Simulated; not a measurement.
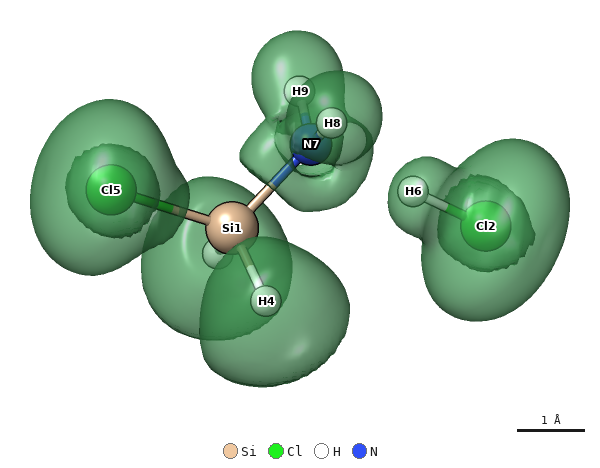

Figure 1: ClH$_{4}$NSi···HCl. Isosurface of the electron localisation function at 0.75 (green), seen at a tilt. Only the valence region is drawn (cores and ρ < 0.01 e/Å³ removed).

The product side of a reaction path; geometry: PBE0-D4/def2-TZVP.

The calculation used an electronic-structure code, RKS PBE0-D4/def2-TZVPP.

```yaml
atoms:
  - { symbol: Si, position_ang: [-0.6388, 0.8902, -0.1267] }
  - { symbol: Cl, position_ang: [0.2820, -2.9312, -0.9076] }
  - { symbol: H, position_ang: [-0.5101, 0.9915, -1.5932] }
  - { symbol: H, position_ang: [-1.8999, 0.2667, 0.3183] }
  - { symbol: Cl, position_ang: [-0.5998, 2.8047, 0.6277] }
  - { symbol: H, position_ang: [0.4460, -1.7517, -0.3404] }
  - { symbol: N, position_ang: [0.6594, -0.1014, 0.4412] }
  - { symbol: H, position_ang: [0.6670, -0.3262, 1.4278] }
  - { symbol: H, position_ang: [1.5942, 0.1575, 0.1530] }
```

Where are the electrons localised?

The ELF exceeds this value in two regions around hydrogen nuclei, one region on Cl in which the atom's valence shell and bonds are merged, one joined region spread over several atoms (Cl, H), in which their bonds and any lone pairs are merged and one joined region spread over several atoms (H, N), in which their bonds and any lone pairs are merged.

Values along some short contacts:
N7···H6 (1.84 Å): the ELF dips to about 0.30 between them. Si–N (1.73 Å): the ELF peaks at about 0.90 between the atoms (a shared but strongly polarised pair).

Run time: the PBE0-D4/def2-TZVPP run behind this (9 atoms in its input) took 3 s of wall time on 4 threads of Arm Neoverse V2. Launch command: `dft run in.yaml --threads 4 --pin off --events-out ev --progress --plain --max-ram 9574MiB`. The host was shared with other jobs. The program was a development build.
